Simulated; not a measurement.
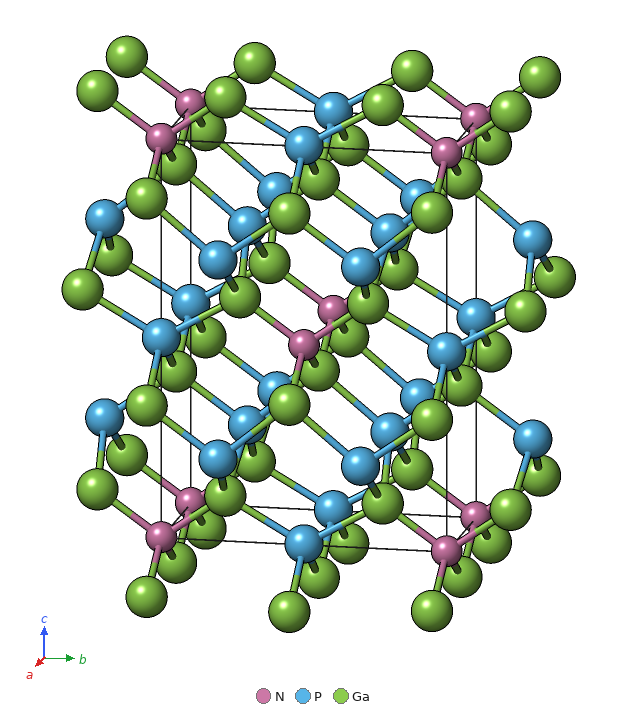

We look at a ball-and-stick model of the crystal slightly off an axis. Thin lines show the conventional unit cell, with boundary atoms drawn in all their periodic places. The first bonded neighbours in the surrounding cells are also shown.

Ga$_{4}$P$_{3}$N, space group Amm2 (No. 38), a = 3.697 Å, b = 7.408 Å, c = 10.434 Å, α = 90.00°, β = 90.00°, γ = 90.00°. The structure comes from a structure type filled with these elements by a generator (whether the compound takes this form wasn't checked). Earlier steps of the study, as a rule a relaxation of our own, may have changed the cell and positions, so they can lie some per cent off the listed ones. It was the input of a calculation with the program.

This one geometry was computed with an electronic-structure code (DFT, plane waves, PAW) at three levels of theory: r2SCAN, PBE with spin-orbit coupling and PBE. It was relaxed beforehand with r2SCAN.

> Which level gives the highest pressure at this volume, and what does that say about its equilibrium volume?

Highest: PBE with spin-orbit coupling (3.0 GPa) and PBE (3.0 GPa), which points to the largest equilibrium volume. Lowest, with the smallest volume: r2SCAN (0.0 GPa). Levels within 0.5 GPa of each other can't be told apart.

> How does the band gap change with the level of theory?

PBE with spin-orbit coupling: a metal; PBE: a metal; r2SCAN: a gap of 0.06 eV, direct.

> Collect the results in a table.

| level | cutoff (eV) | k-mesh of the run's cell | gap (eV) | pressure (GPa) |
| --- | --- | --- | --- | --- |
| r2SCAN | 500 | 8×4×4 | 0.06 | 0.0 |
| PBE with spin-orbit coupling | 420 | 8×4×4 | metal | 3.0 |
| PBE | 420 | 8×4×4 | metal | 3.0 |

Gaps are taken on the k-mesh, the band path or extra points of each run.

Timing: 3 timed runs behind this (inputs of 8 atoms) needed 22 to 79 s of wall time each, on 4 threads of Arm Neoverse V1. Among them: PBE band structure, 22 s; r2SCAN single point, 23 s. Launch command: `dft run input.yaml --threads 4 --pin off --max-ram 6451MiB --backend cpu --events-out ev --progress --plain --runs-dir out`. Each time covers all that its run computed. The hosts were shared, so the times are rough. The program was a development build.
